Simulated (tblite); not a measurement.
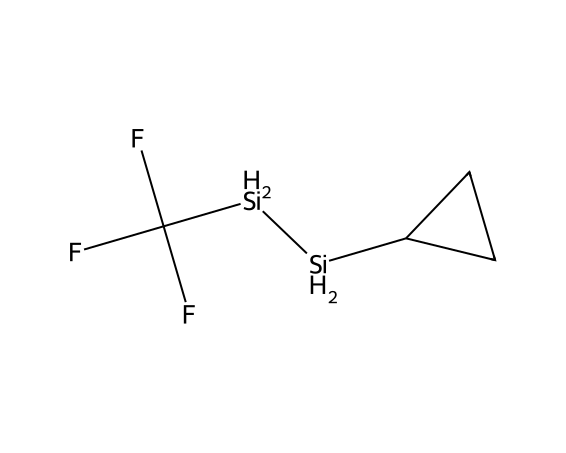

The drawing above gives the connectivity. Computed geometry: GFN2-xTB optimisation. A GFN2-xTB frequency run at this geometry shows a minimum.

Describe the 3D structure.

Formula C4H9F3Si2. SMILES: `FC(F)(F)[SiH2][SiH2]C1CC1`. Independent rings (smallest set): 1 of 3 members. Among its groups: C–F bond, Si–H bond. The point group is C1. Coordination, clear cases only: 1 C tetrahedral; 2 Si tetrahedral.

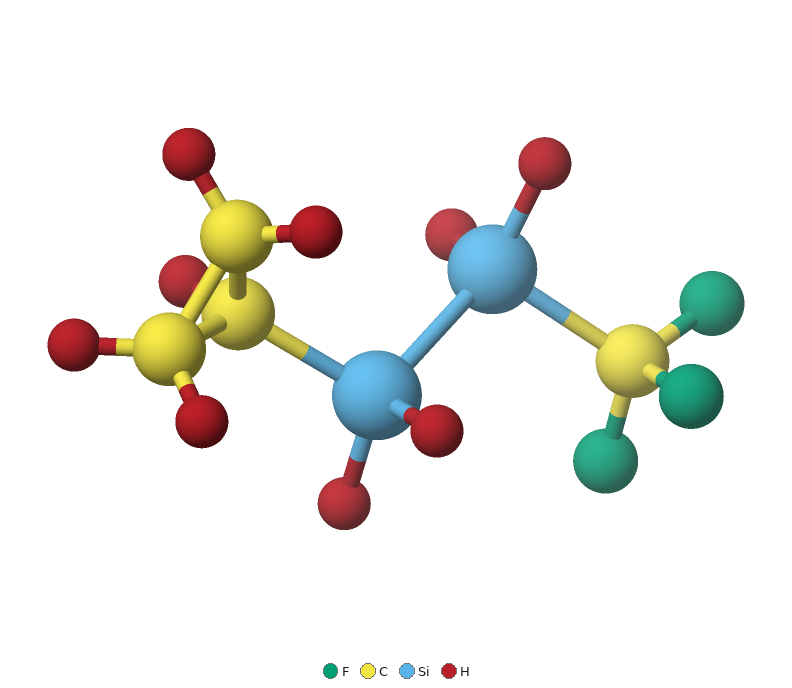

Time and hardware: the GFN2-xTB harmonic vibrations run behind this (18 atoms in its input) took 0.66 s of wall time on one thread of Arm Neoverse V2, with a peak memory of 0.18 GiB. The host was shared with other jobs.
